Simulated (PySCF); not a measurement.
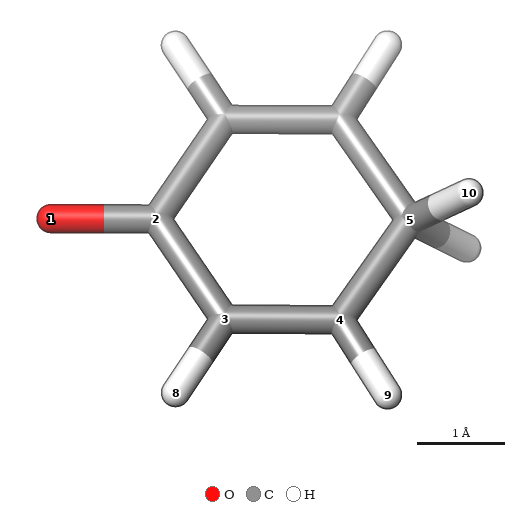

**Figure 1.** The structure as given in the input (stick view, seen at a tilt; atoms are numbered from 1 in the order of the input). Bond lengths as drawn: C–C 1.33 to 1.49 Å, C–H 1.08 to 1.10 Å and C–O 1.22 Å.

**C6H6O: single-point calculation**

The run: single-point calculation of C6H6O. Method and program: BLYP/6-31G*, RKS (PySCF 2.14.0).

The geometry comes from this level: GFN2-xTB.

Input (run.py)
```python
from pyscf import gto, dft

molecule = gto.M(
    atom='''
O        1.113760      -1.693260       1.926530
C        0.628390      -0.955470       1.087730
C       -0.685060      -1.209570       0.479170
C       -1.218450      -0.403360      -0.436630
C       -0.541240       0.822670      -0.932610
C        0.786670       1.059930      -0.309630
C        1.315260       0.251570       0.606960
H       -1.196890      -2.098950       0.818050
H       -2.188520      -0.618740      -0.865720
H       -0.427200       0.762070      -2.022360
H       -1.187590       1.691900      -0.756650
H        1.317770       1.943140      -0.640610
H        2.283120       0.448060       1.045770
''',
    basis='6-31g*',
    verbose=3,
    max_memory=1860,
    charge=0,
)

mf = dft.RKS(molecule, xc='blyp')
mf.grids.level = 5
mf.conv_tol = 1e-10
mf.kernel()
if not mf.converged:
    mf = mf.newton().run(mf.mo_coeff, mf.mo_occ)

etot = mf.e_tot
print('E = %.10f Eh' % etot)
```

Launch command:
```bash
OMP_NUM_THREADS=1 python run.py
```

Log
```
converged SCF energy = -307.310354147558
E = -307.3103541476 Eh
```

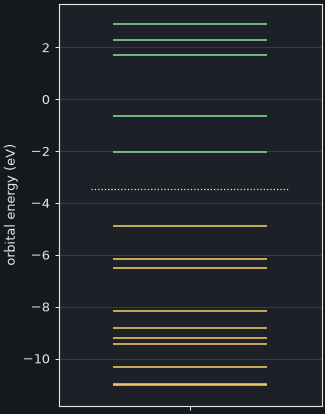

**Figure 2.** Orbital energies near the frontier; the dotted line parts filled from empty levels, and levels within 0.02 eV of each other stand side by side. Highest filled −4.87 eV, lowest empty −2.02 eV, 2.85 eV apart.

Results in brief

| quantity | value |
| --- | --- |
| outcome | converged |
| total energy | −307.310354 hartree |
| basis functions | 110 |
| HOMO | −4.87 eV |
| LUMO | −2.02 eV |
| dipole moment | 4.26 D |
| hardware | 1 thread of Intel Xeon @ 2.50GHz (Skylake/Cascade Lake), 189 GiB of memory available, shared host |
| wall time | 82 s |
| peak memory | 0.6 GiB |
